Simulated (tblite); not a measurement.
C$_{4}$H$_{10}$O$_{2}$SSi: geometry relaxation

System: C$_{4}$H$_{10}$O$_{2}$SSi, SMILES CSC1CO[SiH2]OC1.
Method: GFN2-xTB geometry optimisation, gas phase (tblite 0.8.0).

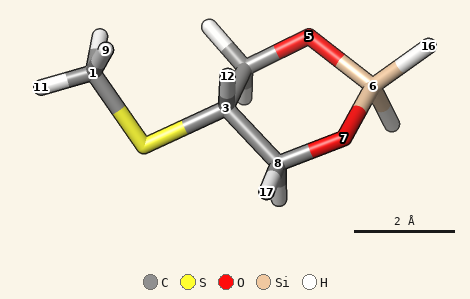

Figure 1. The structure as given in the input (stick view, seen at a tilt; atoms are numbered from 1 in the order of the input). Bond lengths as drawn: C–C 1.53 to 1.55 Å, C–H 1.08 to 1.11 Å, C–O 1.43 to 1.44 Å, C–S 1.83 Å, H–Si 1.47 to 1.49 Å and O–Si 1.67 Å.

## Summary

- outcome: converged
- total energy: −731.2027 eV
- hardware: 1 CPU thread, shared host
- wall time: 1 s
- peak memory: 0.19 GiB

## Input file
```
{"job": {"xc": "GFN2-xTB", "basis": "xTB", "kind": "relax"}, "charge": 0, "multiplicity": 1}
C      2.948200    -0.620300    -0.328900
S      1.691600     0.254600    -1.328400
C      0.348100     0.336100    -0.086600
C     -0.368400    -1.011900     0.073300
O     -1.414500    -0.980900     1.064400
Si    -2.584000     0.193900     0.866300
O     -1.753700     1.567900     0.405500
C     -0.685200     1.403600    -0.530000
H      3.140600    -0.078600     0.601800
H      2.610500    -1.636700    -0.097500
H      3.868300    -0.676200    -0.899100
H      0.742900     0.653000     0.880000
H     -0.782600    -1.384500    -0.859800
H      0.348700    -1.775600     0.428700
H     -3.501000    -0.198700    -0.217000
H     -3.295000     0.423400     2.156800
H     -0.202400     2.380300    -0.622600
H     -1.121100     1.157100    -1.518600
```

The first line tells a small driver script what to run in tblite; the rest is the geometry in Å.

Run as:
```bash
OMP_NUM_THREADS=1 python <driver script> task.json out
```

## Log
```
step      E/eV     max force
  0    -730.96058    1.219
  1    -731.04145    0.764
  2    -731.08454    0.443
  3    -731.09576    0.356
  4    -731.11161    0.285
  5    -731.11983    0.299
  6    -731.13204    0.303
  7    -731.14003    0.195
  8    -731.14653    0.196
  9    -731.15198    0.196
 10    -731.15704    0.194
 11    -731.16058    0.168
 12    -731.16251    0.101
 13    -731.16361    0.105
 14    -731.16484    0.109
 15    -731.16644    0.151
 16    -731.16819    0.140
 17    -731.16991    0.109
 18    -731.17177    0.112
 19    -731.17399    0.135
 20    -731.17644    0.123
 21    -731.17864    0.090
 22    -731.18019    0.098
 23    -731.18129    0.078
 24    -731.18237    0.109
 25    -731.18351    0.094
 26    -731.18444    0.056
 27    -731.18498    0.050
 28    -731.18530    0.043
 29    -731.18560    0.039
 30    -731.18560    0.039
 31    -731.18576    0.031
 32    -731.18612    0.039
 33    -731.18625    0.048
 34    -731.18678    0.060
 35    -731.18712    0.044
 36    -731.18744    0.041
 37    -731.18772    0.050
 38    -731.18812    0.049
 39    -731.18858    0.050
 40    -731.18901    0.040
 41    -731.18936    0.047
 42    -731.18970    0.049
 43    -731.19009    0.055
 44    -731.19055    0.055
 45    -731.19099    0.049
 46    -731.19139    0.048
 47    -731.19182    0.047
 48    -731.19230    0.053
 49    -731.19285    0.060
 50    -731.19346    0.070
 51    -731.19410    0.060
 52    -731.19471    0.068
 53    -731.19523    0.078
 54    -731.19567    0.061
 55    -731.19605    0.043
 56    -731.19634    0.036
 57    -731.19654    0.046
 58    -731.19673    0.046
 59    -731.19697    0.052
 60    -731.19731    0.048
 61    -731.19768    0.038
 62    -731.19801    0.043
 63    -731.19829    0.043
 64    -731.19859    0.046
 65    -731.19892    0.048
 66    -731.19917    0.039
 67    -731.19935    0.031
 68    -731.19950    0.033
 69    -731.19966    0.039
 70    -731.19987    0.042
 71    -731.20008    0.036
 72    -731.20028    0.029
 73    -731.20046    0.030
 74    -731.20063    0.023
 75    -731.20074    0.020
 76    -731.20081    0.017
 77    -731.20087    0.016
 78    -731.20092    0.017
 79    -731.20097    0.016
 80    -731.20101    0.014
 81    -731.20105    0.016
 82    -731.20108    0.015
 83    -731.20112    0.016
 84    -731.20116    0.015
 85    -731.20120    0.014
 86    -731.20123    0.014
 87    -731.20126    0.016
 88    -731.20131    0.019
 89    -731.20136    0.014
 90    -731.20141    0.015
 91    -731.20145    0.014
 92    -731.20148    0.012
 93    -731.20151    0.012
 94    -731.20153    0.008
 95    -731.20155    0.008
 96    -731.20156    0.009
 97    -731.20157    0.009
 98    -731.20158    0.007
 99    -731.20160    0.009
100    -731.20161    0.009
101    -731.20162    0.010
102    -731.20163    0.010
103    -731.20165    0.011
104    -731.20168    0.011
105    -731.20170    0.013
106    -731.20172    0.014
107    -731.20174    0.013
108    -731.20178    0.012
109    -731.20182    0.017
110    -731.20186    0.017
111    -731.20189    0.013
112    -731.20194    0.013
113    -731.20198    0.017
114    -731.20204    0.019
115    -731.20209    0.019
116    -731.20217    0.021
117    -731.20228    0.027
118    -731.20241    0.026
119    -731.20252    0.019
120    -731.20257    0.012
121    -731.20261    0.011
122    -731.20263    0.013
123    -731.20265    0.009
124    -731.20267    0.006
125    -731.20267    0.005
126    -731.20268    0.005
127    -731.20268    0.005
128    -731.20269    0.004
129    -731.20269    0.005
130    -731.20269    0.004
131    -731.20270    0.005
132    -731.20270    0.004
133    -731.20270    0.004
```

## Trajectory as extended XYZ (Å, eV, eV/Å), 6 of the 12 frames kept, from step=0 to step=133
```
18
Properties=species:S:1:pos:R:3:forces:R:3 step=0 energy=-730.96058
C     2.9482   -0.6203   -0.3289   -0.0590  -0.1870   0.3230
S     1.6916    0.2546   -1.3284    0.0220  -0.1610   0.4320
C     0.3481    0.3361   -0.0866   -1.1820   0.1940  -0.2260
C    -0.3684   -1.0119    0.0733    0.0230  -0.4170   1.0730
O    -1.4145   -0.9809    1.0644    0.0790   0.7590  -0.8980
Si   -2.5840    0.1939    0.8663    0.3910   0.1960   0.4120
O    -1.7537    1.5679    0.4055    0.1790  -0.9850  -0.2310
C    -0.6852    1.4036   -0.5300   -0.3580   0.0340   0.1450
H     3.1406   -0.0786    0.6018   -0.1300  -0.0150  -0.2330
H     2.6105   -1.6367   -0.0975    0.0300   0.2790  -0.1180
H     3.8683   -0.6762   -0.8991   -0.0760   0.0810  -0.1500
H     0.7429    0.6530    0.8800    0.1700  -0.0640  -0.0210
H    -0.7826   -1.3845   -0.8598   -0.0570   0.2210  -0.2980
H     0.3487   -1.7756    0.4287   -0.1940   0.2290  -0.0060
H    -3.5010   -0.1987   -0.2170    0.1390   0.0240   0.0850
H    -3.2950    0.4234    2.1568    0.6970  -0.0760  -0.6890
H    -0.2024    2.3803   -0.6226    0.0540  -0.0110   0.0740
H    -1.1211    1.1571   -1.5186    0.2730  -0.1000   0.3260
18
Properties=species:S:1:pos:R:3:forces:R:3 step=24 energy=-731.18237
C     2.9221   -0.6033   -0.3042    0.0130  -0.0050   0.0200
S     1.6482    0.2693   -1.2619    0.1040  -0.0290  -0.0140
C     0.2916    0.3228   -0.0475   -0.0490   0.0200   0.0190
C    -0.3779   -1.0417    0.0696   -0.0470  -0.0160  -0.0110
O    -1.4892   -1.0178    0.9185   -0.0290   0.0110   0.0350
Si   -2.5857    0.1910    0.8356   -0.0140   0.0130   0.0080
O    -1.8139    1.5101    0.2624   -0.0120   0.0010   0.0320
C    -0.6807    1.3882   -0.5447   -0.0500   0.0190  -0.0050
H     3.1138   -0.0513    0.6111    0.0150  -0.0370   0.0170
H     2.5979   -1.6178   -0.0933    0.0110   0.0160   0.0240
H     3.8157   -0.6257   -0.9194   -0.0260   0.0270  -0.0040
H     0.6821    0.6194    0.9290    0.0700   0.0230   0.0080
H    -0.6796   -1.3776   -0.9295    0.0010  -0.0220  -0.0440
H     0.3175   -1.7751    0.4916    0.0210  -0.0050  -0.0330
H    -3.6421   -0.1831   -0.1019   -0.0340  -0.0170   0.0070
H    -2.9678    0.4948    2.1970    0.0340  -0.0100  -0.0030
H    -0.1835    2.3641   -0.5521    0.0040  -0.0160  -0.0370
H    -0.9773    1.1399   -1.5719   -0.0120   0.0270  -0.0170
18
Properties=species:S:1:pos:R:3:forces:R:3 step=48 energy=-731.19230
C     2.9348   -0.6042   -0.2495    0.0150   0.0010  -0.0100
S     1.6839    0.2566   -1.2501   -0.0280   0.0100   0.0440
C     0.2827    0.3254   -0.0797   -0.0140  -0.0070  -0.0040
C    -0.3942   -1.0388    0.0151    0.0110   0.0150  -0.0090
O    -1.4845   -1.0299    0.8920    0.0100   0.0210  -0.0300
Si   -2.5688    0.1937    0.8634    0.0080   0.0090   0.0170
O    -1.8081    1.5102    0.2658    0.0110  -0.0220  -0.0210
C    -0.6983    1.3853   -0.5770    0.0140  -0.0160   0.0080
H     3.1142   -0.0592    0.6725   -0.0400   0.0130  -0.0100
H     2.6274   -1.6253   -0.0449   -0.0370   0.0210   0.0010
H     3.8344   -0.6112   -0.8550    0.0370   0.0020   0.0020
H     0.6628    0.6217    0.9034   -0.0100  -0.0200  -0.0300
H    -0.7224   -1.3397   -0.9886    0.0210  -0.0220   0.0090
H     0.3121   -1.7862    0.3932   -0.0350  -0.0150  -0.0130
H    -3.6833   -0.1668   -0.0120    0.0170   0.0040   0.0060
H    -2.8706    0.4887    2.2456    0.0020   0.0120   0.0320
H    -0.2027    2.3614   -0.6142   -0.0170  -0.0140  -0.0060
H    -1.0282    1.1246   -1.5917    0.0330   0.0080   0.0140
18
Properties=species:S:1:pos:R:3:forces:R:3 step=84 energy=-731.20116
C     2.9221   -0.5612   -0.1708   -0.0040   0.0030  -0.0010
S     1.7074    0.2375   -1.2631    0.0030  -0.0050   0.0100
C     0.2696    0.2877   -0.1419    0.0000   0.0030   0.0030
C    -0.4234   -1.0689   -0.0869    0.0010   0.0050  -0.0040
O    -1.5010   -1.0657    0.8045    0.0070  -0.0070  -0.0010
Si   -2.5203    0.2067    0.9199    0.0100   0.0010  -0.0040
O    -1.8011    1.4939    0.2183    0.0070   0.0040  -0.0040
C    -0.6939    1.3658   -0.6260    0.0000  -0.0040  -0.0040
H     3.0115    0.0123    0.7472    0.0060  -0.0020  -0.0030
H     2.6200   -1.5831    0.0379    0.0050   0.0070   0.0050
H     3.8664   -0.5580   -0.7044   -0.0100   0.0060  -0.0080
H     0.6261    0.5554    0.8573   -0.0030  -0.0030   0.0060
H    -0.7675   -1.3370   -1.0943    0.0010  -0.0010   0.0000
H     0.2726   -1.8418    0.2581   -0.0150  -0.0010  -0.0030
H    -3.7482   -0.1051    0.1955   -0.0010   0.0040  -0.0030
H    -2.6368    0.5066    2.3336   -0.0020   0.0030   0.0040
H    -0.1864    2.3364   -0.6523   -0.0060  -0.0060   0.0080
H    -1.0258    1.1247   -1.6442    0.0010  -0.0060  -0.0020
18
Properties=species:S:1:pos:R:3:forces:R:3 step=108 energy=-731.20178
C     2.9353   -0.5473   -0.1676   -0.0030   0.0020   0.0050
S     1.7049    0.2257   -1.2598   -0.0080  -0.0040  -0.0010
C     0.2655    0.2735   -0.1402   -0.0020   0.0060   0.0010
C    -0.4375   -1.0781   -0.0957   -0.0020   0.0040   0.0040
O    -1.5155   -1.0709    0.7952   -0.0100   0.0020   0.0060
Si   -2.5232    0.2102    0.9198   -0.0010   0.0050   0.0050
O    -1.7984    1.4939    0.2175    0.0030  -0.0090  -0.0060
C    -0.6894    1.3601   -0.6230    0.0040  -0.0010   0.0010
H     3.0405    0.0451    0.7363   -0.0010   0.0090   0.0010
H     2.6388   -1.5645    0.0692   -0.0020  -0.0020  -0.0010
H     3.8696   -0.5529   -0.7184   -0.0030  -0.0040   0.0000
H     0.6179    0.5325    0.8627    0.0090  -0.0020  -0.0040
H    -0.7837   -1.3377   -1.1044    0.0040   0.0030  -0.0050
H     0.2503   -1.8597    0.2452    0.0050  -0.0030  -0.0030
H    -3.7588   -0.0897    0.2033    0.0060   0.0020  -0.0030
H    -2.6310    0.5147    2.3338    0.0000  -0.0090   0.0010
H    -0.1753    2.3272   -0.6420   -0.0010  -0.0040  -0.0060
H    -1.0189    1.1243   -1.6435    0.0030   0.0050   0.0060
18
Properties=species:S:1:pos:R:3:forces:R:3 step=133 energy=-731.20270
C     2.9444   -0.5135   -0.1588    0.0000   0.0000   0.0020
S     1.6913    0.1720   -1.2831    0.0030   0.0000   0.0010
C     0.2638    0.2436   -0.1494    0.0000   0.0000   0.0000
C    -0.4631   -1.0957   -0.1131   -0.0010   0.0000   0.0000
O    -1.5322   -1.0802    0.7886   -0.0030   0.0000   0.0010
Si   -2.5230    0.2131    0.9218   -0.0010   0.0000   0.0010
O    -1.7727    1.4957    0.2447   -0.0010   0.0010   0.0000
C    -0.6747    1.3536   -0.6090    0.0010   0.0000   0.0000
H     3.0775    0.1568    0.6854    0.0020  -0.0010  -0.0020
H     2.6434   -1.5019    0.1747   -0.0010   0.0020   0.0000
H     3.8646   -0.5794   -0.7292   -0.0030  -0.0020   0.0000
H     0.6341    0.4843    0.8512    0.0000   0.0000  -0.0010
H    -0.8230   -1.3362   -1.1218    0.0010   0.0020  -0.0010
H     0.2149   -1.8937    0.2096    0.0020   0.0030   0.0000
H    -3.7553   -0.0546    0.1867    0.0000  -0.0020   0.0020
H    -2.6375    0.4932    2.3398    0.0010  -0.0010  -0.0020
H    -0.1434    2.3113   -0.6209    0.0020   0.0010  -0.0010
H    -1.0180    1.1380   -1.6291   -0.0010  -0.0010   0.0000
```

Hardware: one thread of Arm Neoverse V1. The machine was shared with other jobs.
